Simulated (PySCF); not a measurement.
# C2H13NSi3 (SMILES CN[SiH2]C([SiH3])[SiH3]): what the fields show

```yaml
atoms:
  - { symbol: C, position_ang: [3.1456, 0.2051, 0.1265] }
  - { symbol: N, position_ang: [1.7404, 0.5118, 0.0423] }
  - { symbol: Si, position_ang: [0.6239, -0.4804, -0.8045] }
  - { symbol: C, position_ang: [-1.0923, 0.2867, -0.5454] }
  - { symbol: Si, position_ang: [-2.4094, -0.7552, -1.4242] }
  - { symbol: Si, position_ang: [-1.5075, 0.5921, 1.2831] }
  - { symbol: H, position_ang: [3.7051, 0.5404, -0.7545] }
  - { symbol: H, position_ang: [3.2595, -0.8733, 0.2076] }
  - { symbol: H, position_ang: [3.5820, 0.6715, 1.0120] }
  - { symbol: H, position_ang: [1.5730, 1.5060, 0.0669] }
  - { symbol: H, position_ang: [0.7414, -1.8120, -0.2022] }
  - { symbol: H, position_ang: [0.8988, -0.6077, -2.2513] }
  - { symbol: H, position_ang: [-1.0886, 1.2636, -1.0377] }
  - { symbol: H, position_ang: [-3.7253, -0.1175, -1.3086] }
  - { symbol: H, position_ang: [-2.0896, -0.8826, -2.8493] }
  - { symbol: H, position_ang: [-2.4718, -2.0946, -0.8376] }
  - { symbol: H, position_ang: [-2.8345, 1.2139, 1.3917] }
  - { symbol: H, position_ang: [-0.5449, 1.5119, 1.8996] }
  - { symbol: H, position_ang: [-1.5156, -0.6707, 2.0235] }
```

Geometry: GFN2-xTB.

Computed with PBE0/pcSseg-1, SCF density, gas phase, non-relativistic in PySCF 2.14.0.

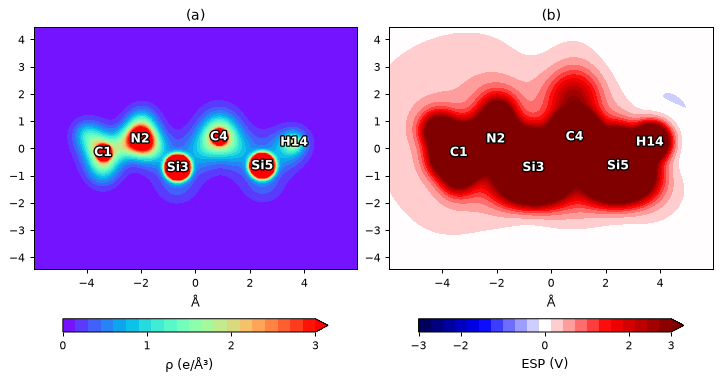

Figure 1. (a) electron density; (b) molecular electrostatic potential on the plane of atoms C1, N2 and Si3.

> What do the fields say about this system?

The plane passes through C, N, Si and H nuclei.
C–N (1.44 Å): ρ at the midpoint is about 1.9 e/Å³.
Si–N (1.72 Å): ρ is about 1.1 e/Å³ halfway.
C–Si (1.90 Å): ρ is about 0.88 e/Å³ halfway.
Si–H (1.47 Å): ρ is about 0.8 e/Å³ halfway.
The potential has no marked negative region in this plane.

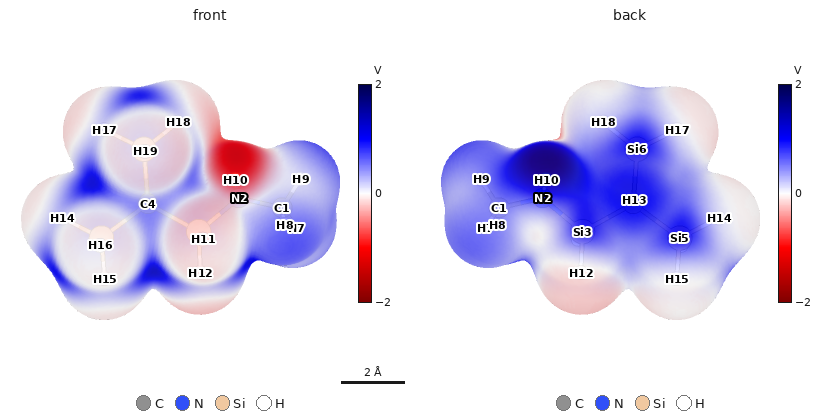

Figure 2. The molecular electrostatic potential painted on the density surface at 0.002 e/bohr³, seen from the front and from behind; red is negative and blue positive.

> Where is the surface potential most negative and most positive?

The most negative region (about −1.1 V) lies over N2, the most positive (about +1.6 V) over H10. N2 is a likely acceptor of a hydrogen bond.

> What dipole moment does the calculation give?

Its dipole moment is 1.66 D.

Run time: the PBE0/pcSseg-1 NMR shielding run behind this (19 atoms in its input) took 2.4 min on one thread of Intel Xeon at 2.5 GHz, with a peak memory of 0.85 GiB. The host was shared with other jobs.
